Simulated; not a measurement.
**Single-point calculation, with input and output: SiC**

- system: SiC (Fm-3m, 2 atoms in the cell)
- method: DFT, PBE, plane waves, PAW, spin-polarised

The structure was built on a prototype by a generator. The geometry comes from this level: r2SCAN. It belongs to a series of runs on one base structure; here: magnetization.initial_magnetization = 2.0.

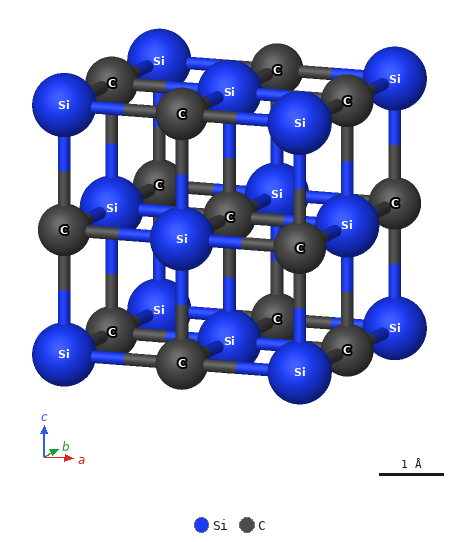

*The input geometry (ball-and-stick view of the cell 4 times as large as that of the calculation, set on its symmetry axes, seen slightly off an axis). An atom can appear more than once, as a periodic image.*

Near neighbours in the periodic cell (some may lie outside the picture): Si has 6 C at 2.01 Å; C has 6 Si at 2.01 Å.

**Key numbers**

| quantity | value |
| --- | --- |
| outcome | converged |
| space group (tolerance 0.01 Å) | Fm-3m (225) |
| electrons treated | 8 |
| free energy | −885.6752 eV |
| Fermi energy | 14.420 eV |
| net moment of the cell | 0.00 μB |
| integrated absolute moment | 0.00 μB |
| pressure | 6.09 GPa |
| largest force (length of the vector) | under 0.001 eV/Å |
| hardware | 4 threads of Arm Neoverse N1, 112 GiB of memory available, shared host |
| wall time | 0.88 s (CPU time 2.3 s) |
| peak memory | 0.25 GiB |

**Notes**

Settings chosen away from the usual ones: magnetization.initial_magnetization = 2.0. The program warns: some starting moments were not kept. The cell is under a pressure of 6.1 GPa at this level, so it is not at its equilibrium volume.

**Input**
```yaml
crystal:
  lattice:
    - [0.0, 2.0138687949, 2.0138687949]
    - [2.0138687949, 0.0, 2.0138687949]
    - [2.0138687949, 2.0138687949, 0.0]
  atoms:
    - { symbol: Si, position: [0.0, 0.0, 0.0] }
    - { symbol: C, position: [0.5, 0.5, 0.5] }
kpoints:
  mp_grid: { grid: [8, 8, 8] }
hamiltonian:
  xc: pbe
scf:
  occupations: { method: fermi_dirac, width: 0.02 }
  n_extra_bands: 4
  max_iter: 86
output:
  forces: true
  stress: true
  eigenvalues: true
magnetization:
  spin_polarized: true
  initial_magnetization: 2.0
```

Launch command:
```bash
dft run input.yaml --threads 4 --pin off --max-ram 3686MiB --backend cpu --events-out ev --progress --plain --runs-dir out
```

**What the program printed**
```
scf.n_extra_bands = 4 over 4 filled bands (N_el = 8.0): the run solves 8 bands
Engine: dft, aarch64-unknown-linux-gnu
Pseudopotentials: kind: paw
Pseudopotential: Si, paw, valence charge 4, recommended cutoff 420 eV (normal), Si.paw
Pseudopotential: C, paw, valence charge 4, recommended cutoff 420 eV (normal), C.paw
Functional definition: PBE
  parameter kappa = 0.804
  parameter beta = 0.06672455060314922
  exchange = pbe_x(kappa = kappa, mu = beta*pi^2/3)
  correlation = pbe_c(beta = beta)
Crystal: 2 atoms, lattice volume = 16.335 Å³
Basis set: ecut = 420 eV, 331 PW (Γ), exchange–correlation on 40×40×40 points (8 copies of the dense FFT grid, shifted against one another)
Bands: 8, of which v1, the nominal top of the filled ones, is band 4 counted from 1 (3 counted from 0)
Symmetry: 48 space group operations
Space group: Fm-3m (ITA 225), of the structure as read, at distance tolerance 2.5e-5 Å
Magnetic group: BNS 225.116 (UNI 1618), of the structure as read, at distance tolerance 2.5e-5 Å
k-points: 29 of 512
Non-local potential: Si, projectors of the file, l = 0: 2, l = 1: 2, l = 2: 2
Non-local potential: C, projectors of the file, l = 0: 2, l = 1: 2, l = 2: 1
PAW form: soft (Blöchl's): semilocal exchange-correlation on the pseudo side does not see the compensation charge
PAW one-centre angular grid: Si, 110 points (default); XC on 64 Gauss nodes
PAW one-centre angular grid: C, 110 points (default); XC on 64 Gauss nodes
Initial density: superposition of atomic densities (chi_scale 0.1, normalization cell)
Starting moments: Σ|m| = 2 μB on 2 of 2 sites
Initial wavefunctions: pseudopotential atomic-orbital guess
Functional: x = pbe(κ = 0.804, μ = 0.2195149727645171), c = pbe(β = 0.06672455060314922)
SCF iter   1: F=—  HF=-881.283960 eV  |F-HF|=—  |Δ(HF+E_count)|=         —  Δρ=5.05e-2 (↑5.05e-2 ↓3.49e-2)  dr2=1.26e0  dr2_m=2.32e-2  M=2.000 μB ∫|m|=2.000 μB  β_m=1.00  ethr=3.10e-3  ⟨swp⟩=5.1  Hψ=3337  notcnv=0
preconditioner: auto → none  [insulator: Δε(μ)=0.171 eV  Ē_g=15.221 eV  σ=0.020 eV  W_gap=0.53  n_scr=0 (ndim 8)  ℏωp=26.0 eV  f_vac=0.000  D(μ)=2.27/eV (n_scr^D=26)  ε∞_Penn≈3.9]
SCF iter   2: F=—  HF=-885.548186 eV  |F-HF|=—  |Δ(HF+E_count)|=         —  Δρ=9.54e-2 (↑6.38e-2 ↓9.54e-2)  dr2=1.69e0  dr2_m=6.50e-1  M=0.074 μB ∫|m|=0.101 μB  β_m=0.30  ethr=3.10e-3  ⟨swp⟩=2.8  Hψ=1306  notcnv=0  defer=21
Mixer restart at iter 2: flushing history
SCF iter   3: F=—  HF=-885.401973 eV  |F-HF|=—  |Δ(HF+E_count)|=   1.46e-1  Δρ=5.25e-2 (↑4.40e-2 ↓5.25e-2)  dr2=1.89e-1  dr2_m=3.04e-1  M=0.112 μB ∫|m|=0.121 μB  β_m=0.30  ethr=3.10e-3  ⟨swp⟩=2.4  Hψ=905  notcnv=0  defer=20
SCF iter   4: F=—  HF=-885.510644 eV  |F-HF|=—  |Δ(HF+E_count)|=   1.09e-1  Δρ=3.36e-2 (↑3.36e-2 ↓3.21e-2)  dr2=1.91e-2  dr2_m=1.51e-1  M=0.111 μB ∫|m|=0.115 μB  β_m=0.30  ethr=2.36e-3  ⟨swp⟩=2.5  Hψ=983  notcnv=0  defer=14
SCF iter   5: F=—  HF=-885.588504 eV  |F-HF|=—  |Δ(HF+E_count)|=   7.79e-2  Δρ=2.37e-2 (↑2.37e-2 ↓2.33e-2)  dr2=2.45e-4  dr2_m=8.28e-2  M=0.075 μB ∫|m|=0.080 μB  β_m=0.30  ethr=2.39e-4  ⟨swp⟩=2.9  Hψ=902  notcnv=0  defer=14
SCF iter   6: F=—  HF=-885.629268 eV  |F-HF|=—  |Δ(HF+E_count)|=   4.08e-2  Δρ=1.79e-2 (↑1.75e-2 ↓1.79e-2)  dr2=1.73e-4  dr2_m=4.68e-2  M=0.046 μB ∫|m|=0.053 μB  β_m=0.30  ethr=3.07e-6  ⟨swp⟩=2.1  Hψ=926  notcnv=0  defer=12
SCF iter   7: F=—  HF=-885.651411 eV  |F-HF|=—  |Δ(HF+E_count)|=   2.21e-2  Δρ=1.29e-2 (↑1.29e-2 ↓1.26e-2)  dr2=8.95e-5  dr2_m=2.45e-2  M=0.037 μB ∫|m|=0.043 μB  β_m=0.30  ethr=2.16e-6  ⟨swp⟩=2.0  Hψ=904  notcnv=0  defer=12
SCF iter   8: F=—  HF=-885.662905 eV  |F-HF|=—  |Δ(HF+E_count)|=   1.15e-2  Δρ=9.14e-3 (↑9.14e-3 ↓9.01e-3)  dr2=1.43e-5  dr2_m=1.23e-2  M=0.035 μB ∫|m|=0.040 μB  β_m=0.30  ethr=1.12e-6  ⟨swp⟩=2.0  Hψ=819  notcnv=0  defer=12
Mixer restart at iter 8: flushing history
spin-set hold released at iteration 8 (site moments contracting): the magnetisation degrees of freedom join the quasi-Newton model from the next iteration; the mixer history was flushed
SCF iter   9: F=—  HF=-885.668656 eV  |F-HF|=—  |Δ(HF+E_count)|=   5.75e-3  Δρ=6.47e-3 (↑6.47e-3 ↓6.42e-3)  dr2=2.60e-6  dr2_m=6.22e-3  M=0.034 μB ∫|m|=0.038 μB  β_m=0.65  ethr=1.79e-7  ⟨swp⟩=2.0  Hψ=704  notcnv=0  defer=12
SCF iter  10: F=—  HF=-885.674998 eV  |F-HF|=—  |Δ(HF+E_count)|=   6.34e-3  Δρ=1.25e-3 (↑1.25e-3 ↓8.72e-4)  dr2=6.70e-5  dr2_m=1.60e-4  M=0.011 μB ∫|m|=0.015 μB  β_m=0.56  ethr=3.25e-8  ⟨swp⟩=3.0  Hψ=1146  notcnv=0  defer=12
SCF iter  11: F=—  HF=-885.675080 eV  |F-HF|=—  |Δ(HF+E_count)|=   8.15e-5  Δρ=7.30e-4 (↑7.30e-4 ↓6.52e-4)  dr2=4.82e-6  dr2_m=7.08e-5  M=0.008 μB ∫|m|=0.012 μB  β_m=0.78  ethr=3.25e-8  ⟨swp⟩=2.2  Hψ=717  notcnv=0  defer=12
SCF iter  12: F=—  HF=-885.675161 eV  |F-HF|=—  |Δ(HF+E_count)|=   8.11e-5  Δρ=2.73e-4 (↑2.73e-4 ↓2.43e-4)  dr2=1.52e-7  dr2_m=9.98e-6  M=0.003 μB ∫|m|=0.005 μB  β_m=0.89  ethr=3.25e-8  ⟨swp⟩=2.2  Hψ=731  notcnv=0  defer=11
SCF iter  13: F=—  HF=-885.675179 eV  |F-HF|=—  |Δ(HF+E_count)|=   1.85e-5  Δρ=3.91e-5 (↑3.91e-5 ↓3.73e-5)  dr2=2.27e-8  dr2_m=2.14e-7  M=-0.000 μB ∫|m|=0.000 μB  β_m=0.92  ethr=1.25e-9  ⟨swp⟩=7.4  Hψ=2985  notcnv=0
SCF iter  14: F=—  HF=-885.675180 eV  |F-HF|=—  |Δ(HF+E_count)|=   3.83e-7  Δρ=8.38e-6 (↑7.05e-6 ↓8.38e-6)  dr2=1.20e-9  dr2_m=8.72e-9  M=-0.000 μB ∫|m|=0.000 μB  β_m=0.96  ethr=2.84e-10  ⟨swp⟩=5.0  Hψ=2337  notcnv=0
SCF iter  15: F=—  HF=-885.675180 eV  |F-HF|=—  |Δ(HF+E_count)|=   1.72e-8  Δρ=4.06e-7 (↑3.39e-7 ↓4.06e-7)  dr2=1.14e-12  dr2_m=2.06e-11  M=0.000 μB ∫|m|=0.000 μB  β_m=0.98  ethr=1.50e-11  ⟨swp⟩=3.0  Hψ=1184  notcnv=0
SCF iter  16: F=-885.675180 eV  HF=-885.675180 eV  |F-HF|=1.14e-13  |Δ(HF+E_count)|=  4.24e-11  Δρ=7.21e-8 (↑5.35e-8 ↓7.21e-8)  dr2=1.74e-13  dr2_m=5.69e-13  M=0.000 μB ∫|m|=0.000 μB  ethr=1.00e-12  ⟨swp⟩=2.0  Hψ=922  notcnv=0
SCF 1 converged in 16 iterations: F = -885.675180 eV  dr2 = 1.74e-13
  greatest PAW one-centre occupation: 0.647 electrons in one spin orbital (limit 2), on the C atom at site 1 (counted from 0), in its partial waves of l = 0
```

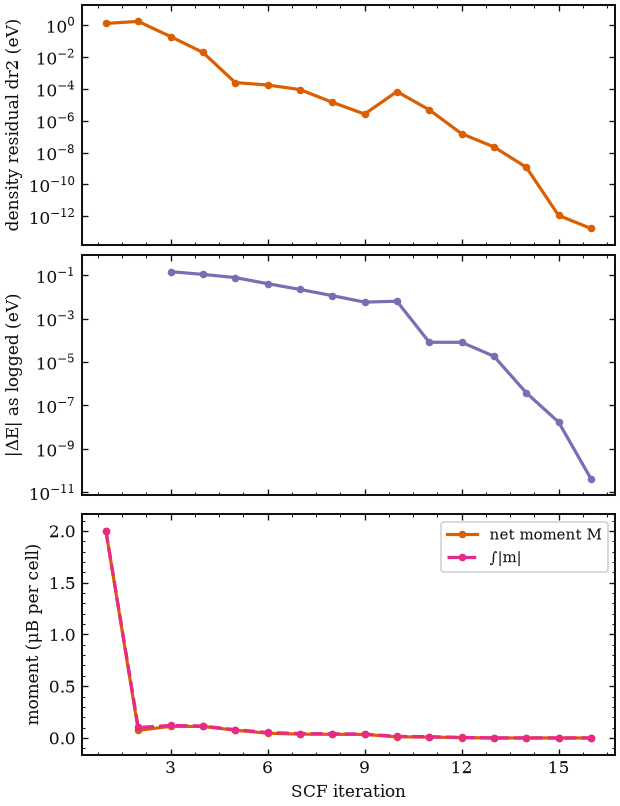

*Convergence of the self-consistent field: density residual dr2, size of the energy change and magnetic moment against the SCF iteration.*

The residual comes down, with one marked jump up, by a factor of about 25, at step 10. The net moment goes from 2.0 to 0.0 μB per cell, and ∫|m| falls to zero.

```
WARN: the starting moments were not kept: the SCF closed with an absolute magnetisation of 8.7e-7 μB, where they sum to 2 μB in size (2 sites). That is at most 0.1 of that sum. Measured as dr2_m measures the in/out step, that magnetisation stands 4.4e-13 eV from none, at or under the dr2_threshold of 1.0e-7 eV: it is no larger than a step whose dr2_m would equal this threshold. The system may hold no moment; this SCF shows only that its start led to no more than that. To try another start: raise the starting moments (crystal.atoms[].spin, magnetization.per_species, magnetization.initial_magnetization, or on a non-collinear deck that types none of these the spinor_matrix: blocks that start its atoms; where the total moment is fixed, keep their sum and leave initial_magnetization as it is; typed ones take the place of any that the run laid by itself, positive ones on a crystal's lanthanoids without a Hubbard term where scf.initial_density.shell_occupations: [] is typed) or, if the notice of its spin-set hold's release reads "site moments contracting" or "site moments show no strong build", lengthen the hold (scf.mixing.spin_hold: { on: { confirm: 4 } }). Each may lead to a state that holds a moment. A second SCF, from the converged charge density, with the starting moments and any scf.initial_density.shell_occupations laid on it anew, would have followed, and was not run: the deck does not ask for one (magnetization.retry_lost_moments is false, the default). To let it run, set magnetization.retry_lost_moments: true and run the deck again, where that key's refused combinations let it; where memory then withholds it, that run's warning says so.
SCF converged after 16 iterations
Magnetization: 0.0000 μB (4.0000 up, 4.0000 down)
Absolute magnetization: 0.0000 μB (∫|ρ↑−ρ↓|, with the PAW one-centre terms)
Spin contamination: 0.0000 ħ² per cell (⟨S²⟩ above its minimum at these occupations)
Per-site moments (μB) at R_I (Å): [(-5.866999437113588e-8, 0.83072087789625), (6.609802938035318e-7, 0.83072087789625)]
Free energy (F): -885.675180 eV
Harris-Foulkes:  -885.675180 eV  (|F-HF|=1.14e-13)
Internal energy: -885.674421 eV  (E = F + TS)
E sigma→0 (E₀):  -885.674801 eV
Entropy (-TS):   -0.000758 eV (-0.379 meV/atom)
Fermi energy:    14.420273 eV
--- Per-component energies (eV) ---
  E_band       = 56.527246
  E_kinetic    = 140.561216
  E_local      = -52.058606  (includes V_loc(G=0)·N_el)
  E_nonlocal   = 49.813517
  E_hartree    = 19.352063
  E_xc         = -106.904781
  E_vxc        = -111.441023  (∫ρ·V_xc dr)
  E_paw        = -611.840110  (= ΣΔE_a)
  E_vpaw       = -9.051993  (= ΣTr[D̂ρ^β])
  E_aug_tail   = 0.000011  (compensation charges beyond the density's cutoff)
  E_ewald      = -324.597733
  E_smearing   = -0.000758  (= −TS)
  E_closure    = 0.000000  (closes the sum)
  Σ components = -885.675180   (vs F -885.675180, Δ=0.00e0)
--- Forces (eV/Å), atoms counted from 1 ---
  atom   1  Si    -0.00000000     0.00000000     0.00000000
  atom   2  C      0.00000000     0.00000000     0.00000000
  max |Σ_I F_I| component: 2.96e-30 eV/Å
--- Stress (GPa, compression-positive) ---
        6.090859       0.000000      -0.000000
        0.000000       6.090859       0.000000
       -0.000000       0.000000       6.090859
  P = ⅓ Tr σ = 6.0909 GPa (60.909 kbar)
--- Band table (eV; the first three rows and the last of 58) ---
  k-point 0 ↑: bands = ["-4.2595", "14.3831", "14.3831", "14.3831", "22.1285", "23.3223", "23.3223", "23.3223"]
  k-point 1 ↑: bands = ["-3.8759", "12.4881", "14.1567", "14.1567", "22.0376", "23.6661", "23.6661", "23.6696"]
  k-point 2 ↑: bands = ["-2.7357", "8.8582", "13.7226", "13.7226", "21.0677", "21.7988", "21.7988", "25.0964"]
  k-point 28 ↓: bands = ["3.4556", "6.3584", "6.3584", "7.2213", "19.1228", "22.4613", "24.2129", "24.2129"]
```
